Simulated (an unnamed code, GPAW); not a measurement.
# A Ga chain with a Si atom bridging one bond: relaxation, then transmission at several levels

How well does a Ga chain with a Si atom bridging one bond conduct once its atoms have relaxed, and how much do cheaper levels lose?

Calculated with GPAW 26.7.0 and the unnamed code; unnamed-code plane waves; relaxation of the junction with the lead ends held; PAW set soft_1, in the first sound run; inputs show where later runs differ.

## (1) Starting point

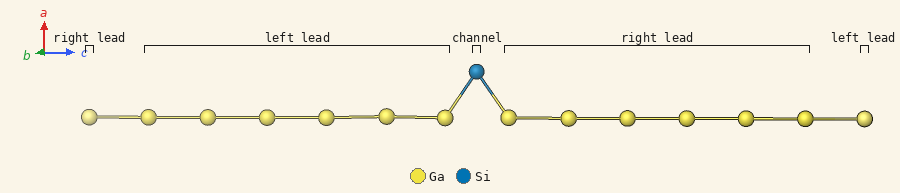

Start, viewed from the side, with the c axis across the page; gallium yellow, silicon blue. Some periodic images of atoms are drawn too.

The cell holds 13 atoms: 12 Ga and 1 Si. Its edges and angles: a = 9.000 Å, b = 9.000 Å, c = 30.800 Å, α = 90.0°, β = 90.0°, γ = 90.0°. Regions: left lead, 6 atoms (6 Ga); channel, 1 atom (1 Si); right lead, 6 atoms (6 Ga). Vacuum lies along a and b. The structure is stacked along c, and the current runs across the ab planes.

## (2) Relaxing the atoms

Transmission follows bond lengths closely, so the atoms between the held lead ends are relaxed first, from a slightly shaken start that lets symmetry break.

input.yaml

```yaml
crystal:
  lattice:
    - [9.0, 0.0, 0.0]
    - [0.0, 9.0, 0.0]
    - [0.0, 0.0, 30.8]
  atoms:
    - { symbol: Ga, position: [0.5, 0.5, 0.0413961039] }
    - { symbol: Ga, position: [0.5, 0.5, 0.1241883117] }
    - { symbol: Ga, position: [0.5, 0.5, 0.2069805195] }
    - { symbol: Ga, position: [0.5, 0.5, 0.2897727273] }
    - { symbol: Ga, position: [0.5060891885, 0.4897388936, 0.3734981143] }
    - { symbol: Ga, position: [0.5002321241, 0.5043941667, 0.4557327558] }
    - { symbol: Si, position: [0.7201518491, 0.5001058125, 0.4994971791] }
    - { symbol: Ga, position: [0.5019349497, 0.5014403562, 0.5442952863] }
    - { symbol: Ga, position: [0.4991756539, 0.5023981356, 0.628121087] }
    - { symbol: Ga, position: [0.5, 0.5, 0.7102272727] }
    - { symbol: Ga, position: [0.5, 0.5, 0.7930194805] }
    - { symbol: Ga, position: [0.5, 0.5, 0.8758116883] }
    - { symbol: Ga, position: [0.5, 0.5, 0.9586038961] }
kpoints:
  mp_grid: { grid: [1, 1, 3] }
hamiltonian:
  xc: pbe
  pseudopotentials: { kind: paw, paw: { folder: soft_1 } }
scf:
  occupations: { method: fermi_dirac, width: 0.1 }
relax:
  f_tol: 0.03
  max_steps: 80
  constraints: [{ sites: [0, 1, 2, 3, 9, 10, 11, 12] }]
```

Started as:

```console
$ dft run input.yaml --threads 4 --pin off --max-ram 8192MiB --backend cpu --events-out ev --progress --plain --runs-dir out
```

Numbers of over 12 decimals in the logs are rounded to 6 here.

The log of the run:

```text
Engine: dft, x86_64-unknown-linux-gnu
Pseudopotentials: kind: paw
Pseudopotential: Ga, paw, valence charge 13, recommended cutoff 420 eV (normal), soft_1/Ga.paw
Pseudopotential: Si, paw, valence charge 4, recommended cutoff 420 eV (normal), soft_1/Si.paw
Functional definition: PBE
  parameter kappa = 0.804
  parameter beta = 0.066725
  exchange = pbe_x(kappa = kappa, mu = beta*pi^2/3)
  correlation = pbe_c(beta = beta)
Crystal: 13 atoms, lattice volume = 2494.800 Å³
Basis set: ecut = 420 eV, 48675 PW (Γ), exchange–correlation on 128×128×432 points (8 copies of the dense FFT grid, shifted against one another)
Bands: 96, of which v1, the nominal top of the filled ones, is band 80 counted from 1 (79 counted from 0)
Symmetry: 1 space group operations
Space group: P1 (ITA 1), of the structure as read, at distance tolerance 1.4e-4 Å
k-points: 2 of 3 (time reversal used)
Non-local potential: Ga, projectors of the file, l = 0: 2, l = 1: 2, l = 2: 3, l = 3: 1
Non-local potential: Si, projectors of the file, l = 0: 2, l = 1: 2, l = 2: 1
PAW form: soft (Blöchl's): semilocal exchange-correlation on the pseudo side does not see the compensation charge
PAW one-centre angular grid: Ga, 590 points (default); XC on 64 Gauss nodes
PAW one-centre angular grid: Si, 110 points (default); XC on 64 Gauss nodes
Initial density: superposition of atomic densities (neutral atoms: chi_scale 0, normalization atom)
Initial wavefunctions: pseudopotential atomic-orbital guess
Functional: x = pbe(κ = 0.804, μ = 0.219515), c = pbe(β = 0.066725)
SCF iter   1: F=—  HF=-46017.569470 eV  |F-HF|=—  |Δ(HF+E_count)|=         —  Δρ=1.09e-2  dr2=2.01e1  ethr=3.10e-3  ⟨swp⟩=5.5  Hψ=779  notcnv=0
preconditioner: auto → LDOS  [metal: Δε(μ)=0.032 eV  Ē_g=13.483 eV  σ=0.100 eV  W_gap=0.08  n_scr=220 (ndim 8)  ℏωp=9.4 eV  f_vac=0.706  D(μ)=21.29/eV (n_scr^D=84)  β→1.0]
SCF iter   2: F=—  HF=-46016.995862 eV  |F-HF|=—  |Δ(HF+E_count)|=   5.74e-1  Δρ=9.87e-3  dr2=3.00e1  ethr=3.10e-3  ⟨swp⟩=5.0  Hψ=348  notcnv=0
SCF iter   3: F=—  HF=-46015.451368 eV  |F-HF|=—  |Δ(HF+E_count)|=    1.54e0  Δρ=2.02e-3  dr2=3.49e-1  ethr=3.10e-3  ⟨swp⟩=3.0  Hψ=312  notcnv=0
SCF iter   4: F=—  HF=-46015.418214 eV  |F-HF|=—  |Δ(HF+E_count)|=   3.32e-2  Δρ=9.91e-4  dr2=8.12e-2  ethr=2.18e-4  ⟨swp⟩=2.0  Hψ=312  notcnv=0
SCF iter   5: F=—  HF=-46015.430099 eV  |F-HF|=—  |Δ(HF+E_count)|=   1.19e-2  Δρ=7.81e-4  dr2=4.32e-2  ethr=5.07e-5  ⟨swp⟩=2.0  Hψ=354  notcnv=0
SCF iter   6: F=—  HF=-46015.422239 eV  |F-HF|=—  |Δ(HF+E_count)|=   7.86e-3  Δρ=2.48e-4  dr2=8.25e-3  ethr=2.70e-5  ⟨swp⟩=2.0  Hψ=312  notcnv=0
SCF iter   7: F=—  HF=-46015.421852 eV  |F-HF|=—  |Δ(HF+E_count)|=   3.88e-4  Δρ=1.04e-4  dr2=8.68e-4  ethr=5.16e-6  ⟨swp⟩=3.0  Hψ=357  notcnv=0
SCF iter   8: F=—  HF=-46015.421797 eV  |F-HF|=—  |Δ(HF+E_count)|=   5.44e-5  Δρ=4.47e-5  dr2=2.01e-4  ethr=5.43e-7  ⟨swp⟩=2.0  Hψ=236  notcnv=0
SCF iter   9: F=-46015.421788 eV  HF=-46015.421793 eV  |F-HF|=5.49e-6  |Δ(HF+E_count)|=   4.03e-6  Δρ=1.51e-5  dr2=1.49e-5  ethr=1.41e-8  ⟨swp⟩=3.0  Hψ=756  notcnv=0
SCF 1 converged in 9 iterations: F = -46015.421788 eV  dr2 = 1.49e-5
  greatest PAW one-centre occupation: 0.995 electrons in one spin orbital (limit 2), on the Ga atom at site 4 (counted from 0), in its partial waves of l = 2
relax step   1: F+E_penalty+E_count = -46015.42178796 eV  Δ(F+E_penalty+E_count) = +0.000e0 eV  max|allowed force component| = 5.938e-1 eV/Å  Δτ_max = 0.0000 Å  (9 SCF iters, dr2 threshold 2.25e-5 eV, accepted)
Initial density: handed on by an earlier stage of this run
Initial wavefunctions: those handed on with the density
iter 1 solved again at ethr=9.63e-5 eV; its pass at ethr=3.10e-3 eV (dr2=1.54e-1 eV) is discarded
SCF iter   1: F=—  HF=-46015.516217 eV  |F-HF|=—  |Δ(HF+E_count)|=         —  Δρ=2.16e-3  dr2=1.60e-1  ethr=9.63e-5  ⟨swp⟩=1.0  Hψ=623  notcnv=0
preconditioner: auto → LDOS  [metal: Δε(μ)=0.139 eV  Ē_g=13.393 eV  σ=0.100 eV  W_gap=0.30  n_scr=220 (ndim 8)  ℏωp=9.4 eV  f_vac=0.728  D(μ)=21.91/eV (n_scr^D=84)  β→1.0]
SCF iter   2: F=—  HF=-46015.499033 eV  |F-HF|=—  |Δ(HF+E_count)|=   1.72e-2  Δρ=8.62e-4  dr2=2.60e-2  ethr=9.63e-5  ⟨swp⟩=2.0  Hψ=372  notcnv=0
SCF iter   3: F=—  HF=-46015.494981 eV  |F-HF|=—  |Δ(HF+E_count)|=   4.05e-3  Δρ=2.47e-4  dr2=6.48e-3  ethr=1.62e-5  ⟨swp⟩=2.0  Hψ=350  notcnv=0
SCF iter   4: F=—  HF=-46015.494555 eV  |F-HF|=—  |Δ(HF+E_count)|=   4.26e-4  Δρ=1.11e-4  dr2=1.07e-3  ethr=4.05e-6  ⟨swp⟩=2.0  Hψ=209  notcnv=0
SCF iter   5: F=—  HF=-46015.494462 eV  |F-HF|=—  |Δ(HF+E_count)|=   9.33e-5  Δρ=6.93e-5  dr2=1.36e-4  ethr=6.70e-7  ⟨swp⟩=2.0  Hψ=336  notcnv=0
SCF iter   6: F=—  HF=-46015.494419 eV  |F-HF|=—  |Δ(HF+E_count)|=   4.27e-5  Δρ=3.01e-5  dr2=7.17e-5  ethr=8.50e-8  ⟨swp⟩=2.0  Hψ=355  notcnv=0
SCF iter   7: F=-46015.494401 eV  HF=-46015.494412 eV  |F-HF|=1.06e-5  |Δ(HF+E_count)|=   7.86e-6  Δρ=1.30e-5  dr2=1.50e-5  ethr=1.38e-8  ⟨swp⟩=3.0  Hψ=631  notcnv=0
SCF 2 converged in 7 iterations: F = -46015.494401 eV  dr2 = 1.50e-5
  greatest PAW one-centre occupation: 0.995 electrons in one spin orbital (limit 2), on the Ga atom at site 8 (counted from 0), in its partial waves of l = 2
relax step   2: F+E_penalty+E_count = -46015.49440093 eV  Δ(F+E_penalty+E_count) = -7.261e-2 eV  max|allowed force component| = 3.429e-1 eV/Å  Δτ_max = 0.1724 Å  (7 SCF iters, dr2 threshold 2.20e-5 eV, accepted)
SCF iter   1: F=—  HF=-46015.566423 eV  |F-HF|=—  |Δ(HF+E_count)|=         —  Δρ=1.36e-3  dr2=5.72e-2  ethr=6.51e-4  ⟨swp⟩=4.5  Hψ=391  notcnv=0
preconditioner: auto → LDOS  [metal: Δε(μ)=0.052 eV  Ē_g=13.423 eV  σ=0.100 eV  W_gap=0.13  n_scr=220 (ndim 8)  ℏωp=9.4 eV  f_vac=0.729  D(μ)=21.21/eV (n_scr^D=84)  β→1.0]
SCF iter   2: F=—  HF=-46015.562529 eV  |F-HF|=—  |Δ(HF+E_count)|=   3.89e-3  Δρ=5.61e-4  dr2=1.86e-2  ethr=3.57e-5  ⟨swp⟩=2.0  Hψ=408  notcnv=0
SCF iter   3: F=—  HF=-46015.560657 eV  |F-HF|=—  |Δ(HF+E_count)|=   1.87e-3  Δρ=1.52e-4  dr2=3.35e-3  ethr=1.16e-5  ⟨swp⟩=2.0  Hψ=347  notcnv=0
SCF iter   4: F=—  HF=-46015.560650 eV  |F-HF|=—  |Δ(HF+E_count)|=   7.53e-6  Δρ=7.98e-5  dr2=4.61e-4  ethr=2.09e-6  ⟨swp⟩=2.0  Hψ=337  notcnv=0
SCF iter   5: F=—  HF=-46015.560616 eV  |F-HF|=—  |Δ(HF+E_count)|=   3.35e-5  Δρ=4.75e-5  dr2=9.38e-5  ethr=2.88e-7  ⟨swp⟩=2.0  Hψ=348  notcnv=0
SCF iter   6: F=—  HF=-46015.560596 eV  |F-HF|=—  |Δ(HF+E_count)|=   2.03e-5  Δρ=2.27e-5  dr2=5.45e-5  ethr=5.86e-8  ⟨swp⟩=2.0  Hψ=353  notcnv=0
SCF iter   7: F=—  HF=-46015.560594 eV  |F-HF|=—  |Δ(HF+E_count)|=   2.03e-6  Δρ=1.30e-5  dr2=1.42e-5  ethr=3.41e-8  ⟨swp⟩=1.0  Hψ=192  notcnv=0
SCF iter   8: F=-46015.560592 eV  HF=-46015.560593 eV  |F-HF|=1.08e-6  |Δ(HF+E_count)|=   9.49e-7  Δρ=4.09e-6  dr2=1.79e-6  ethr=4.59e-9  ⟨swp⟩=4.5  Hψ=574  notcnv=0
SCF 3 converged in 8 iterations: F = -46015.560592 eV  dr2 = 1.79e-6
relax step   3: F+E_penalty+E_count = -46015.56059206 eV  Δ(F+E_penalty+E_count) = -6.619e-2 eV  max|allowed force component| = 1.592e-1 eV/Å  Δτ_max = 0.1950 Å  (8 SCF iters, dr2 threshold 7.35e-6 eV, accepted)
[... from here on, the SCF cycles and remarks between the steps are left out ...]
relax step   4: F+E_penalty+E_count = -46015.63193657 eV  Δ(F+E_penalty+E_count) = -7.134e-2 eV  max|allowed force component| = 2.319e-1 eV/Å  Δτ_max = 0.1951 Å  (7 SCF iters, dr2 threshold 5.47e-6 eV, accepted)
relax step   5: F+E_penalty+E_count = -46015.71063068 eV  Δ(F+E_penalty+E_count) = -7.869e-2 eV  max|allowed force component| = 1.829e-1 eV/Å  Δτ_max = 0.1924 Å  (7 SCF iters, dr2 threshold 1.16e-5 eV, accepted)
relax step   6: F+E_penalty+E_count = -46015.78135113 eV  Δ(F+E_penalty+E_count) = -7.072e-2 eV  max|allowed force component| = 1.763e-1 eV/Å  Δτ_max = 0.1999 Å  (6 SCF iters, dr2 threshold 2.08e-5 eV, accepted)
relax step   7: F+E_penalty+E_count = -46015.83785202 eV  Δ(F+E_penalty+E_count) = -5.650e-2 eV  max|allowed force component| = 1.127e-1 eV/Å  Δτ_max = 0.1950 Å  (6 SCF iters, dr2 threshold 1.94e-5 eV, accepted)
relax step   8: F+E_penalty+E_count = -46015.89009260 eV  Δ(F+E_penalty+E_count) = -5.224e-2 eV  max|allowed force component| = 7.119e-2 eV/Å  Δτ_max = 0.2000 Å  (7 SCF iters, dr2 threshold 5.19e-6 eV, accepted)
relax step   9: F+E_penalty+E_count = -46015.92839911 eV  Δ(F+E_penalty+E_count) = -3.831e-2 eV  max|allowed force component| = 5.756e-2 eV/Å  Δτ_max = 0.1941 Å  (8 SCF iters, dr2 threshold 2.02e-6 eV, accepted)
relax step  10: F+E_penalty+E_count = -46015.94837957 eV  Δ(F+E_penalty+E_count) = -1.998e-2 eV  max|allowed force component| = 4.294e-2 eV/Å  Δτ_max = 0.1957 Å  (7 SCF iters, dr2 threshold 1.32e-6 eV, accepted)
relax step  11: F+E_penalty+E_count = -46015.95877991 eV  Δ(F+E_penalty+E_count) = -1.040e-2 eV  max|allowed force component| = 3.089e-2 eV/Å  Δτ_max = 0.1999 Å  (7 SCF iters, dr2 threshold 1.03e-6 eV, accepted)
relax step  12: F+E_penalty+E_count = -46015.96538139 eV  Δ(F+E_penalty+E_count) = -6.601e-3 eV  max|allowed force component| = 3.605e-2 eV/Å  Δτ_max = 0.1907 Å  (8 SCF iters, accepted)
relax step  13: F+E_penalty+E_count = -46015.97004110 eV  Δ(F+E_penalty+E_count) = -4.660e-3 eV  max|allowed force component| = 2.250e-2 eV/Å  Δτ_max = 0.1946 Å  (8 SCF iters, accepted)
relax step  14: F+E_penalty+E_count = -46015.97342595 eV  Δ(F+E_penalty+E_count) = -3.385e-3 eV  max|allowed force component| = 3.400e-2 eV/Å  Δτ_max = 0.1947 Å  (9 SCF iters, accepted)
relax step  15: F+E_penalty+E_count = -46015.97472186 eV  Δ(F+E_penalty+E_count) = -1.296e-3 eV  max|allowed force component| = 5.467e-2 eV/Å  Δτ_max = 0.1183 Å  (8 SCF iters, accepted)
relax step  16: F+E_penalty+E_count = -46015.97524379 eV  Δ(F+E_penalty+E_count) = -5.219e-4 eV  max|allowed force component| = 3.276e-2 eV/Å  Δτ_max = 0.0821 Å  (6 SCF iters, dr2 threshold 2.99e-6 eV, accepted)
SCF iter   1: F=—  HF=-46015.975776 eV  |F-HF|=—  |Δ(HF+E_count)|=         —  Δρ=1.72e-4  dr2=1.45e-3  ethr=5.31e-6  ⟨swp⟩=2.0  Hψ=322  notcnv=0
preconditioner: auto → LDOS  [metal: Δε(μ)=0.113 eV  Ē_g=13.469 eV  σ=0.100 eV  W_gap=0.27  n_scr=220 (ndim 8)  ℏωp=9.4 eV  f_vac=0.726  D(μ)=19.47/eV (n_scr^D=74)  β→1.0]
SCF iter   2: F=—  HF=-46015.975657 eV  |F-HF|=—  |Δ(HF+E_count)|=   1.20e-4  Δρ=5.49e-5  dr2=1.45e-4  ethr=9.07e-7  ⟨swp⟩=2.0  Hψ=256  notcnv=0
SCF iter   3: F=—  HF=-46015.975652 eV  |F-HF|=—  |Δ(HF+E_count)|=   4.59e-6  Δρ=1.99e-5  dr2=3.01e-5  ethr=9.09e-8  ⟨swp⟩=2.5  Hψ=321  notcnv=0
SCF iter   4: F=—  HF=-46015.975647 eV  |F-HF|=—  |Δ(HF+E_count)|=   4.95e-6  Δρ=8.50e-6  dr2=5.06e-6  ethr=1.88e-8  ⟨swp⟩=2.0  Hψ=252  notcnv=0
SCF iter   5: F=—  HF=-46015.975647 eV  |F-HF|=—  |Δ(HF+E_count)|=   8.58e-8  Δρ=4.97e-6  dr2=1.02e-6  ethr=3.17e-9  ⟨swp⟩=2.0  Hψ=309  notcnv=0
SCF iter   6: F=—  HF=-46015.975647 eV  |F-HF|=—  |Δ(HF+E_count)|=   1.61e-7  Δρ=1.59e-6  dr2=2.06e-7  ethr=6.35e-10  ⟨swp⟩=2.0  Hψ=300  notcnv=0
SCF iter   7: F=-46015.975647 eV  HF=-46015.975647 eV  |F-HF|=2.07e-8  |Δ(HF+E_count)|=   1.40e-8  Δρ=7.68e-7  dr2=4.69e-8  ethr=6.25e-11  ⟨swp⟩=4.0  Hψ=573  notcnv=0
SCF 17 converged in 7 iterations: F = -46015.975647 eV  dr2 = 4.69e-8
relax step  17: F+E_penalty+E_count = -46015.97564715 eV  Δ(F+E_penalty+E_count) = -4.034e-4 eV  max|allowed force component| = 1.265e-2 eV/Å  Δτ_max = 0.0166 Å  (7 SCF iters, accepted)
SCF converged after 7 iterations
Free energy (F): -46015.975647 eV
Harris-Foulkes:  -46015.975647 eV  (|F-HF|=2.07e-8)
Internal energy: -46015.351329 eV  (E = F + TS)
E sigma→0 (E₀):  -46015.663488 eV
Entropy (-TS):   -0.624318 eV (-48.024 meV/atom)
Fermi energy:    -2.608946 eV
--- Per-component energies (eV) ---
  E_band       = -2369.039197
  E_kinetic    = 1347.849772
  E_local      = -40878.029932  (includes V_loc(G=0)·N_el)
  E_nonlocal   = -1165.536190
  E_hartree    = 21853.841844
  E_xc         = -801.988731
  E_vxc        = -694.019102  (∫ρ·V_xc dr)
  E_paw        = -24299.633293  (= ΣΔE_a)
  E_vpaw       = -4686.985078  (= ΣTr[D̂ρ^β])
  E_aug_tail   = -0.002313  (compensation charges beyond the density's cutoff)
  E_ewald      = -2071.852486
  E_smearing   = -0.624318  (= −TS)
  E_closure    = -0.000000  (closes the sum)
  Σ components = -46015.975647   (vs F -46015.975647, Δ=0.00e0)
--- Forces (eV/Å), atoms counted from 1 ---
  atom   1  Ga    -0.00786460     0.00118230     0.02788334
  atom   2  Ga    -0.03442242     0.00230018    -0.02558154
  atom   3  Ga     0.18135274    -0.01444202    -0.14806416
  atom   4  Ga    -0.13884747     0.01123580     0.09634544
  atom   5  Ga    -0.00047407    -0.00015594     0.00516050
  atom   6  Ga     0.01059340    -0.00047986     0.00848648
  atom   7  Si    -0.00981586     0.00151659    -0.01265332
  atom   8  Ga    -0.00097485    -0.00056742    -0.00538498
  atom   9  Ga     0.00104774    -0.00044286     0.00294297
  atom  10  Ga    -0.13994736     0.01023682    -0.09455281
  atom  11  Ga     0.18233036    -0.01301481     0.14667580
  atom  12  Ga    -0.03462588     0.00232233     0.02670526
  atom  13  Ga    -0.00833822     0.00029814    -0.02797275
  max |Σ_I F_I| component: 1.35e-5 eV/Å
--- Relaxed structure (17 steps of the walk, 17 accepted, 0 SCFs on fresh bases) ---
  F+E_penalty+E_count = -46015.97564715 eV   max|allowed force component| = 1.265e-2 eV/Å
  atoms:
    - { symbol: Ga, position: [0.5, 0.5, 0.041396] }
    - { symbol: Ga, position: [0.5, 0.5, 0.124188] }
    - { symbol: Ga, position: [0.5, 0.5, 0.206981] }
    - { symbol: Ga, position: [0.5, 0.5, 0.2897727273] }
    - { symbol: Ga, position: [0.679477, 0.485456, 0.354864] }
    - { symbol: Ga, position: [0.655651, 0.487626, 0.438688] }
    - { symbol: Si, position: [0.805724, 0.476859, 0.500094] }
    - { symbol: Ga, position: [0.656668, 0.488293, 0.561600] }
    - { symbol: Ga, position: [0.679982, 0.486846, 0.645304] }
    - { symbol: Ga, position: [0.5, 0.5, 0.710227] }
    - { symbol: Ga, position: [0.5, 0.5, 0.793019] }
    - { symbol: Ga, position: [0.5, 0.5, 0.875812] }
    - { symbol: Ga, position: [0.5, 0.5, 0.958604] }
```

Run time: 1.9 min. Hardware: 4 threads of Intel Xeon Platinum 8488C (Sapphire Rapids), shared host; peak memory 2.6 GiB; 7.4 min of CPU time.

Relaxation path:

```
step  energy less that of the first step (eV)  largest force component (eV/Å)
   1                                   0.0000                          0.5938
   2                                  -0.0726                          0.3429
   3                                  -0.1388                          0.1592
   4                                  -0.2101                          0.2319
   5                                  -0.2888                          0.1829
   6                                  -0.3596                          0.1763
   7                                  -0.4161                          0.1127
   8                                  -0.4683                          0.0712
   9                                  -0.5066                          0.0576
  10                                  -0.5266                          0.0429
  11                                  -0.5370                          0.0309
  12                                  -0.5436                          0.0361
  13                                  -0.5483                          0.0225
  14                                  -0.5516                          0.0340
  15                                  -0.5529                          0.0547
  16                                  -0.5535                          0.0328
  17                                  -0.5539                          0.0127
```

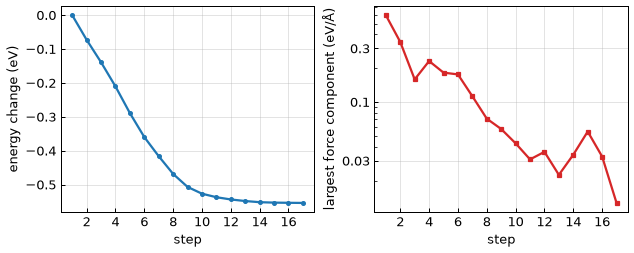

Energy and largest force along the relaxation.

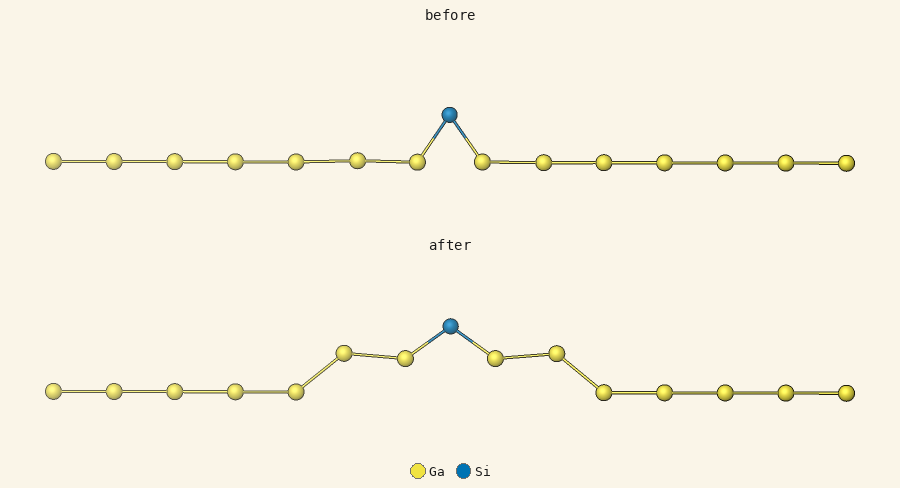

The structure before and after the relaxation, drawn at the same scale.

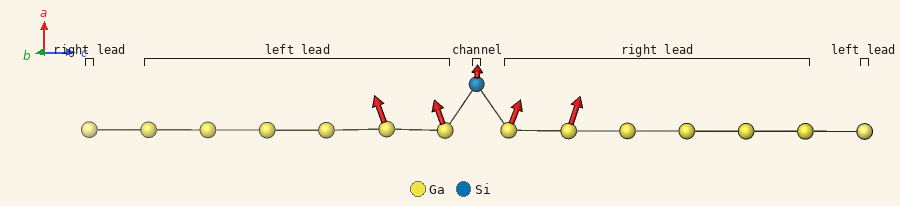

Displacements in the relaxation, scaled; the longest in the cell stands for 1.72 Å. Some periodic images of atoms are drawn too.

The atoms that moved most (Å):

```
atom     dx      dy      dz  length
 Ga9  1.627  -0.140   0.529   1.717
 Ga5  1.560  -0.039  -0.574   1.663
 Ga6  1.399  -0.151  -0.525   1.502
 Ga8  1.393  -0.118   0.533   1.496
 Si7  0.770  -0.209   0.018   0.798
```

Numbers from this step:

* free energy: -46015.9756 eV
* smearing term TS: 0.6243 eV
* symmetry operations: 1

The relaxation lowered the energy of the cell by 0.554 eV.

[end of part 1 of 4]

[Logs are printed without paths, hosts, clocks, repeated set-up lines and the standing remarks that a program may print on its own settings, such as how far it seeks lower states.]

[Hosts, paths, dates, database ids (printed as entryN), source tags and the programs' standing remarks are cut or masked in the printed files.]
